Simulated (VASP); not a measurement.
## GaN (F-43m): a series in a change of volume

How do the elastic response and the band edges of GaN follow a change of volume?

Method: LDA; plane waves and PAW (Ga_d, N); cell typed or built by script, in the first sound run; inputs show where later runs differ, in VASP 6.6.1.

## (1) Starting point

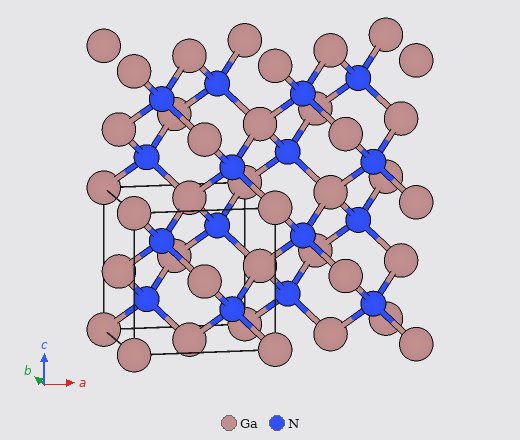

The starting structure, seen slightly off an axis (gallium pink, nitrogen blue). 2×1×2 cells are drawn. This picture shows the conventional cell, with its axes. Bonds to atoms that aren't drawn are left out. Some periodic images of atoms are drawn too.

Coordinates:

```cif
data_structure
_symmetry_space_group_name_H-M 'P 1'
_symmetry_Int_Tables_number 1
_cell_length_a 3.1820
_cell_length_b 3.1820
_cell_length_c 3.1820
_cell_angle_alpha 60.000
_cell_angle_beta 60.000
_cell_angle_gamma 60.000
_cell_volume 22.78
loop_
_atom_site_label
_atom_site_type_symbol
_atom_site_fract_x
_atom_site_fract_y
_atom_site_fract_z
_atom_site_occupancy
Ga1 Ga 0.00000 0.00000 0.00000 1
N2 N 0.25000 0.25000 0.25000 1
```

## (2) Relax the crystal, LDA

The series starts from the cell that this level prefers, so that zero strain is near zero stress.

This step took 2 runs in a row; the last is shown.

Level: LDA; plane waves and PAW (Ga_d, N); cell typed or built by script.

The input, INCAR:

```
SYSTEM = GaN
PREC = Accurate
ENCUT = 600
EDIFF = 1E-07
NELM = 120
ISMEAR = 0
SIGMA = 0.02
LREAL = .FALSE.
ALGO = Normal
GGA = CA
NBANDS = 15
LASPH = .TRUE.
LORBIT = 11
LWAVE = .FALSE.
LCHARG = .FALSE.
KPAR = 16
IBRION = 2
NSW = 40
ISIF = 3
EDIFFG = -0.005
POTIM = 0.4
```

The input, POSCAR:

```
GaN
1.0
    0.0000000000      2.2313343091      2.2313343091
    2.2313343091      0.0000000000      2.2313343091
    2.2313343091      2.2313343091      0.0000000000
Ga N
1 1
Direct
    0.0000000000      0.0000000000      0.0000000000
    0.2500000000      0.2500000000      0.2500000000
```

The input, KPOINTS:

```
Automatic mesh
0
Gamma
11 11 11
0 0 0
```

PAW data sets: Ga_d and N (LDA family, release 64).

On the command line:

```sh
$ mpirun -np 16 vasp_std
```

What it wrote:

```text
[banner, memory and clock lines left out]
running   16 mpi-ranks, on    1 nodes
[...]
|                                                                             |
|           W    W    AA    RRRRR   N    N  II  N    N   GGGG   !!!           |
|           W    W   A  A   R    R  NN   N  II  NN   N  G    G  !!!           |
|           W    W  A    A  R    R  N N  N  II  N N  N  G       !!!           |
|           W WW W  AAAAAA  RRRRR   N  N N  II  N  N N  G  GGG   !            |
|           WW  WW  A    A  R   R   N   NN  II  N   NN  G    G                |
|           W    W  A    A  R    R  N    N  II  N    N   GGGG   !!!           |
|                                                                             |
|     For optimal performance we recommend to set                             |
|       NCORE = 2 up to number-of-cores-per-socket                            |
|     NCORE specifies how many cores store one orbital (NPAR=cpu/NCORE).      |
|     This setting can greatly improve the performance of VASP for DFT.       |
[...]
|     Unfortunately you need to use the default for GW and RPA                |
|     calculations (for HF NCORE is supported but not extensively tested      |
|     yet).                                                                   |
|                                                                             |

 LDA part: xc-table for (Slater(with rela. corr.)+CA(PZ))
 , standard interpolation
 POSCAR, INCAR and KPOINTS ok, starting setup
[...]
entering main loop
       N       E                     dE             d eps       ncg     rms          rms(c)
DAV:   1     0.857532580152E+02    0.85753E+02   -0.10353E+04  1880   0.234E+03
DAV:   2    -0.962955588985E+01   -0.95383E+02   -0.88750E+02  1925   0.361E+02
DAV:   3    -0.159400123771E+02   -0.63105E+01   -0.62836E+01  1827   0.774E+01
DAV:   4    -0.160128846995E+02   -0.72872E-01   -0.72858E-01  2165   0.873E+00
[...]
DAV:  11    -0.139446167820E+02    0.68215E-04   -0.22576E-04  2527   0.281E-01    0.128E-02
DAV:  12    -0.139446187308E+02   -0.19488E-05   -0.17683E-05  1939   0.487E-02    0.284E-03
DAV:  13    -0.139446186893E+02    0.41537E-07   -0.66328E-07  2552   0.156E-02
   1 F= -.13944619E+02 E0= -.13944619E+02  d E =-.139446E+02
[...]
reached required accuracy - stopping structural energy minimisation
```

Elapsed: 3 s, on 16 MPI ranks of AMD EPYC 9R45, shared host; peak memory 2.4 GiB; 39 s of CPU time.

The logs omit lines about the potential files and the build; timing stands in the text.

OUTCAR, selected parts (step 2):

```text
  Total        0.0013547      0.0013547      0.0013547      0.0000000      0.0000000      0.0000000
  in kB        0.0976824      0.0976824      0.0976824      0.0000000      0.0000000      0.0000000
  external PRESSURE =       0.0976824 kB  Pullay stress =       0.0000000 kB

 POSITION                                       TOTAL-FORCE (eV/Angst)
 -----------------------------------------------------------------------------------
      0.00000      0.00000      0.00000        -0.000000     -0.000000     -0.000000
      1.11567      1.11567      1.11567         0.000000      0.000000      0.000000
 -----------------------------------------------------------------------------------
    total drift:                               -0.000000     -0.000000      0.000000

  FREE ENERGIE OF THE ION-ELECTRON SYSTEM (eV)
  ---------------------------------------------------
  free  energy   TOTEN  =       -13.9446186893 eV

  energy  without entropy=      -13.9446186893  energy(sigma->0) =      -13.94461869

 reached required accuracy - stopping structural energy minimisation

[... 3 further parts left out ...]
[key lines of the parts left out:]
E-fermi :   5.4486
```

This run gave:

- energy(sigma→0) of the program: -13.9446 eV
- stress, compression positive: xx, yy, zz 0.01, 0.01, 0.01 GPa
- volume: 22.219 Å³
- ionic steps: 1

## (3) Relax at fixed volume, LDA

One member in full: the volume is scaled by 1.03, and the cell is held.

Level: LDA; plane waves and PAW (Ga_d, N); cell typed or built by script.

INCAR: that of step 2 with these lines changed.

```diff
@@ -15,7 +15,8 @@
 LCHARG = .FALSE.
-KPAR = 16
+KPAR = 4
 IBRION = 2
 NSW = 40
-ISIF = 3
-EDIFFG = -0.005
+ISIF = 2
+EDIFFG = -0.004
 POTIM = 0.4
+MAXMIX = 40
```

The input, POSCAR:

```
GaN
1.0
    0.0000000000      2.2534281649      2.2534281649
    2.2534281649      0.0000000000      2.2534281649
    2.2534281649      2.2534281649      0.0000000000
Ga N
1 1
Direct
    0.0000000000      0.0000000000      0.0000000000
    0.2500000000      0.2500000000      0.2500000000
```

KPOINTS is that of step 2.

On the command line:

```sh
$ mpirun -np 4 vasp_std
```

What it wrote:

```text
[banner, memory and clock lines left out]
running    4 mpi-ranks, on    1 nodes
[...]
LDA part: xc-table for (Slater(with rela. corr.)+CA(PZ))
 , standard interpolation
 POSCAR, INCAR and KPOINTS ok, starting setup
[...]
entering main loop
       N       E                     dE             d eps       ncg     rms          rms(c)
DAV:   1     0.833884592393E+02    0.83388E+02   -0.10297E+04  1904   0.232E+03
DAV:   2    -0.100683901524E+02   -0.93457E+02   -0.86879E+02  1939   0.351E+02
DAV:   3    -0.158784950057E+02   -0.58101E+01   -0.57895E+01  1869   0.744E+01
DAV:   4    -0.159438482831E+02   -0.65353E-01   -0.65341E-01  2130   0.837E+00
[...]
DAV:  11    -0.139334627143E+02    0.88801E-04   -0.28005E-04  2555   0.325E-01    0.248E-02
DAV:  12    -0.139334645570E+02   -0.18427E-05   -0.19077E-05  1939   0.476E-02    0.997E-03
DAV:  13    -0.139334644642E+02    0.92803E-07   -0.77890E-07  2556   0.128E-02
   1 F= -.13933464E+02 E0= -.13933464E+02  d E =-.139335E+02
[...]
reached required accuracy - stopping structural energy minimisation
```

Elapsed: 5.8 s, on 4 MPI ranks; peak memory 0.53 GiB; 21 s of CPU time.

Parts of OUTCAR (step 3):

```text
  Total       -0.7963333     -0.7963333     -0.7963333      0.0000000      0.0000000      0.0000000
  in kB      -55.7499280    -55.7499280    -55.7499280      0.0000000      0.0000000      0.0000000
  external PRESSURE =     -55.7499280 kB  Pullay stress =       0.0000000 kB

 POSITION                                       TOTAL-FORCE (eV/Angst)
 -----------------------------------------------------------------------------------
      0.00000      0.00000      0.00000        -0.000000     -0.000000     -0.000000
      1.12671      1.12671      1.12671         0.000000      0.000000      0.000000
 -----------------------------------------------------------------------------------
    total drift:                                0.000000      0.000000      0.000000

  FREE ENERGIE OF THE ION-ELECTRON SYSTEM (eV)
  ---------------------------------------------------
  free  energy   TOTEN  =       -13.9334644642 eV

  energy  without entropy=      -13.9334644642  energy(sigma->0) =      -13.93346446

[... 2 parts as in an earlier step ...]

[... 2 further parts left out ...]
[key lines of the parts left out:]
E-fermi :   5.1755
```

This run gave:

| Property | Result |
| --- | --- |
| energy(sigma→0) of the program | -13.9335 eV |
| stress, compression positive | xx, yy, zz -5.57, -5.57, -5.57 GPa |
| ionic steps | 1 |

## (4) Band edges, HSE06

Short lines in KPOINTS_OPT sample the zone centre along and across the axis, for masses, and the other valleys.

Level: HSE06; plane waves and PAW (Ga_d, N); cell typed or built by script.

The input, INCAR:

```
SYSTEM = GaN
PREC = Accurate
ENCUT = 600
EDIFF = 1E-06
NELM = 100
ISMEAR = 0
SIGMA = 0.02
LREAL = .FALSE.
ALGO = Normal
LHFCALC = .TRUE.
AEXX = 0.25
GGA = PE
HFSCREEN = 0.2
LASPH = .TRUE.
NBANDS = 14
PRECFOCK = Fast
LWAVE = .FALSE.
LCHARG = .FALSE.
KPAR = 4
```

POSCAR is that of step 3.

The input, KPOINTS:

```
Automatic mesh
0
Gamma
6 6 6
0 0 0
```

The input, KPOINTS_OPT:

```
Line mode
6
Line-mode
Reciprocal
  0.00000000   0.00000000   0.00000000
  0.01793221   0.01793221   0.00000000

  0.00000000   0.00000000   0.00000000
 -0.00000000  -0.01793221  -0.01793221

  0.31000000   0.31000000   0.00000000
  0.50000000   0.50000000   0.00000000

  0.00000000   0.31000000   0.31000000
  0.00000000   0.50000000   0.50000000

  0.45000000   0.45000000   0.45000000
  0.50000000   0.50000000   0.50000000

  0.45000000   0.00000000   0.00000000
  0.50000000   0.00000000   0.00000000

  0.42500000   0.42500000   0.00000000
  0.42500000   0.44293221   0.01793221

  0.50000000   0.50000000   0.50000000
  0.48732001   0.51267999   0.50000000
```

On the command line:

```sh
$ mpirun -np 4 vasp_std
```

What it wrote:

```text
[banner, memory and clock lines left out]
running    4 mpi-ranks, on    1 nodes
[...]
|                                                                             |
|               ----> ADVICE to this user running VASP <----                  |
|                                                                             |
|     You enforced a specific xc type in the INCAR file but a different       |
|     [... a line on the potential file left out ...]
|     I HOPE YOU KNOW WHAT YOU ARE DOING!                                     |
|                                                                             |

 LDA part: xc-table for (Slater+PW92), standard interpolation
 found WAVECAR, reading the header
 POSCAR, INCAR and KPOINTS ok, starting setup
[...]
reading WAVECAR
 the WAVECAR file was read successfully
 initial charge from wavefunction
 entering main loop
       N       E                     dE             d eps       ncg     rms          rms(c)
DAV:   1    -0.147942026156E+02   -0.14794E+02   -0.11075E+00   614   0.311E+01    0.910E-01
DAV:   2    -0.147781089869E+02    0.16094E-01   -0.81136E-02   626   0.664E+00    0.573E-01
DAV:   3    -0.147718112890E+02    0.62977E-02   -0.14408E-02   574   0.268E+00    0.322E-01
DAV:   4    -0.147713826324E+02    0.42866E-03   -0.21962E-03   662   0.927E-01    0.178E-01
[...]
DAV:   8    -0.147710683004E+02    0.87303E-05   -0.28052E-06   490   0.291E-02    0.155E-02
DAV:   9    -0.147710657110E+02    0.25894E-05   -0.97401E-07   296   0.146E-02    0.915E-03
DAV:  10    -0.147710649016E+02    0.80938E-06   -0.70773E-07   260   0.941E-03
   1 F= -.14771065E+02 E0= -.14771065E+02  d E =-.428333E-39
 Start KPOINTS_OPT (optional k-point list driver)
k-point batch [1-16\48]
       N       E                     dE             ncg
DAV:   1     0.152724074148E+03   -0.32471E+04      504
DAV:   2    -0.163979756046E+04   -0.17925E+04      496
DAV:   3    -0.179862587103E+04   -0.15883E+03      490
DAV:   4    -0.180208608633E+04   -0.34602E+01      606
DAV:   5    -0.180211720304E+04   -0.31117E-01      598
DAV:   6    -0.180211768741E+04   -0.48437E-03      652
DAV:   7    -0.180211769780E+04   -0.10390E-04      536
DAV:   8    -0.180211769817E+04   -0.36943E-06      442
[...]
k-point batch [33-48\48]
       N       E                     dE             ncg
DAV:   1    -0.103556746258E+03   -0.12811E+05      496
DAV:   2    -0.185141312065E+04   -0.17479E+04      544
DAV:   3    -0.197507798202E+04   -0.12366E+03      502
DAV:   4    -0.197739088292E+04   -0.23129E+01      484
DAV:   5    -0.197741945103E+04   -0.28568E-01      534
DAV:   6    -0.197741999738E+04   -0.54634E-03      566
DAV:   7    -0.197742000909E+04   -0.11715E-04      506
DAV:   8    -0.197742000944E+04   -0.34924E-06      374
```

The job ended after 8 min (4 MPI ranks; peak memory 1.1 GiB; 32 min of CPU time).

OUTCAR, selected parts (step 4):

```text
  LATTYP: Found a face centered cubic cell.
 ALAT       =     4.5068563298

 Subroutine GETGRP returns: Found 24 space group operations
 (whereof 24 operations were pure point group operations)

The static configuration has the point symmetry T_d .

 Found     16 irreducible k-points:

   k-points           NKPTS =     16   k-points in BZ     NKDIM =    216   number of bands    NBANDS=     14

   dimension x,y,z NGX =    28 NGY =   28 NGZ =   28
   dimension x,y,z NGXF=    56 NGYF=   56 NGZF=   56

   ENCUT  =  600.0 eV  44.10 Ry    6.64 a.u.   6.36  6.36  6.36*2*pi/ulx,y,z

   NELECT =      18.0000    total number of electrons

  exchange ACFDT corr.  =         0.00000000  see jH, gK, PRB 81, 115126

 E-fermi :   4.7199

 k-point     1 :       0.0000    0.0000    0.0000
  band No.  band energies     occupation
    ...
      5     -10.8336      2.00000
      6     -10.8335      2.00000
      7       4.5389      2.00000
      8       4.5389      2.00000
      9       4.5389      2.00000
     10       7.5370      0.00000
     11      16.4671      0.00000
     12      16.4671      0.00000
     13      16.4671      0.00000
     14      23.9279      0.00000

 k-point     2 :       0.1667    0.0000    0.0000
  band No.  band energies     occupation
    ...
      5     -10.8351      2.00000
      6     -10.8351      2.00000
      7       2.1475      2.00000
      8       4.2480      2.00000
      9       4.2480      2.00000
     10       9.2001      0.00000
     11      15.4252      0.00000
     12      16.8594      0.00000
     13      16.8594      0.00000
     14      22.9345      0.00000

 POSITION                                       TOTAL-FORCE (eV/Angst)
 -----------------------------------------------------------------------------------
      0.00000      0.00000      0.00000        -0.000000      0.000000     -0.000000
      1.12671      1.12671      1.12671         0.000000     -0.000000      0.000000
 -----------------------------------------------------------------------------------
    total drift:                               -0.000032     -0.000012     -0.000013

  FREE ENERGIE OF THE ION-ELECTRON SYSTEM (eV)
  ---------------------------------------------------
  free  energy   TOTEN  =       -14.7710649016 eV

  energy  without entropy=      -14.7710649016  energy(sigma->0) =      -14.77106490

[... 1 part as in an earlier step ...]

[... 7 further parts left out ...]
```

This run gave:

```
energy(sigma→0) of the program : -14.7711 eV
```

## (5) All members

Hybrid runs start from orbitals of a short LDA run, not shown.

Runs beyond LDA use the data sets made with LDA; this shifts their levels slightly, and their total energies have another zero.

The other members went through these steps as far as the tables show, with the same cutoff and, step by step, the same mesh; 26 runs are not shown. The session took 4.6 core hours (wall time by ranks) on a shared machine.

| volume over the relaxed volume | volume (Å³/atom) | pressure (GPa) | energy above the unstrained row (meV/atom) | gap on the mesh, LDA (eV) |
| --- | --- | --- | --- | --- |
| 0.940 | 10.443 | 14.296 | 28.997 | 2.341 |
| 0.955 | 10.610 | 10.281 | 16.023 | 2.239 |
| 0.970 | 10.776 | 6.578 | 7.067 | 2.138 |
| 0.985 | 10.943 | 3.162 | 1.822 | 2.038 |
| 1 | 11.110 | 0.010 | 0.000 | 1.940 |
| 1.015 | 11.276 | -2.897 | 1.328 | 1.844 |
| 1.030 | 11.443 | -5.575 | 5.577 | 1.748 |
| 1.045 | 11.609 | -8.047 | 12.504 | 1.655 |
| 1.060 | 11.776 | -10.345 | 21.915 | 1.562 |

A cubic of the pressure in ln(V/V₀) through all rows has the slope −B at V₀: B = 202 GPa, and its curvature gives B′ = 4.4.

Band edges at HSE06, counted from the valence-band top at Γ, with one row partly withheld:

| volume over the relaxed volume | gap (eV) | conduction band at Γ (eV) | Δ or X valley along z (eV) | L valley along [111] (eV) | second valence level below the top (eV) | third valence level below the top (eV) |
| --- | --- | --- | --- | --- | --- | --- |
| 0.940 | 3.685 | 3.686 | 4.534 | 6.810 | 0.000 | 0.000 |
| 0.955 | 3.567 | 3.567 | 4.524 | 6.687 | 0.000 | 0.000 |
| 0.970 | 3.450 | 3.450 | 4.513 | 6.565 | 0.000 | 0.000 |
| 0.985 | ? | ? | 4.503 | 6.445 | 0.000 | 0.000 |
| 1 | 3.221 | 3.221 | 4.492 | 6.327 | 0.000 | 0.000 |
| 1.015 | 3.109 | 3.109 | 4.481 | 6.212 | 0.000 | 0.000 |
| 1.030 | 2.998 | 2.998 | 4.469 | 6.098 | 0.000 | 0.000 |
| 1.045 | 2.889 | 2.889 | 4.458 | 5.986 | 0.000 | 0.000 |
| 1.060 | 2.782 | 2.782 | 4.447 | 5.876 | 0.000 | 0.000 |

Conduction masses, in electron masses (the axis is [001]):

| volume over the relaxed volume | conduction mass at Γ, along the axis |
| --- | --- |
| 0.940 | 0.227 |
| 0.955 | 0.220 |
| 0.970 | 0.213 |
| 0.985 | 0.208 |
| 1 | 0.202 |
| 1.015 | 0.196 |
| 1.030 | 0.191 |
| 1.045 | 0.185 |
| 1.060 | 0.178 |

## (6) Fit and prediction

The quantity to fit is the conduction level at Γ above the mean of the three top valence levels at HSE06: 3.686, 3.567, 3.450, 3.221, 3.109, 2.998, 2.889, 2.782 eV in the rows shown.

Fitting a parabola to the 8 known rows (u: logarithm of the volume ratio) gives E = − 0.2133 u² − 7.525 u + 3.221 in eV; the residuals are 7.3e-5 eV r.m.s.

For the withheld row, u = -0.01511, the fit gives 3.3345 eV.

## (7) The withheld row

The calculation gives 3.3346 eV, so the prediction is 0.0001 eV too low.

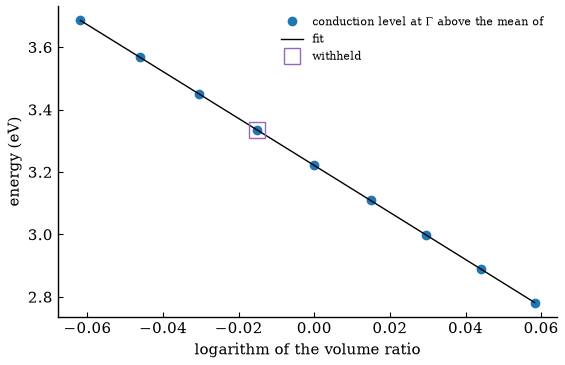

The rows, the fit and the withheld row.

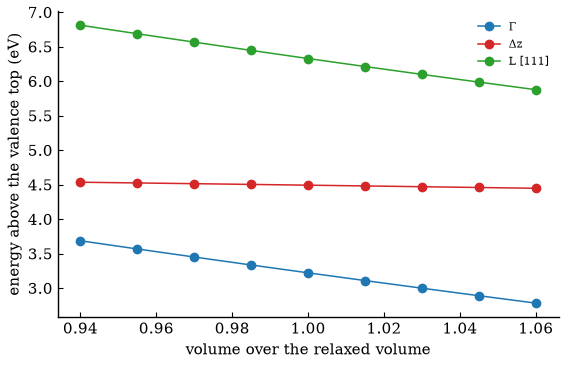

Conduction valleys at HSE06.

## (8) Outcome

```
bulk modulus                                                                                 : 202 GPa
gap of the unstrained cell, HSE06                                                            : 3.22 eV
dE/d ln V of the conduction level at Γ above the mean of the three top valence levels, HSE06 : -7.52 eV
error of the predicted row                                                                   : -0.1 meV
```

The slope of the energy gives 0.19 GPa at the relaxed volume where the pressure column has 0.01 GPa, a mark of the finite basis. At HSE06 the lowest conduction valley is Γ throughout, and the gap runs between 2.78 and 3.69 eV. Hole masses are left out throughout, since the top bands are degenerate or cross in many series; of conduction masses, those of the Γ, L and (for Si and Ge under (001) strain) Δ valleys are kept where they change by under an eighth between rows. HSE06 ran on a coarser mesh than the semilocal levels. Spin-orbit coupling is left out at HSE06, so the valence splittings there lack it. Δ or X levels are the lowest on their line, refined by a parabola unless they lie at X; the gap is read from all points sampled and can differ from the lowest valley by some meV, or by tens of meV where strain moves the valence top off Γ. Temperature, zero-point motion and excitons are left out.

[Lines on the potential files, build, host, timing and source positions are cut from VASP's logs without a mark.]

[Logs are printed without paths, hosts, clocks, repeated set-up lines and the standing remarks that a program may print on its own settings, such as how far it seeks lower states.]

[Hosts, paths, dates, database ids (printed as entryN), source tags and the programs' standing remarks are cut or masked in the printed files.]

[In band tables of VASP the shares of atoms and orbitals are scaled to a sum of 1 inside the atoms' spheres.]
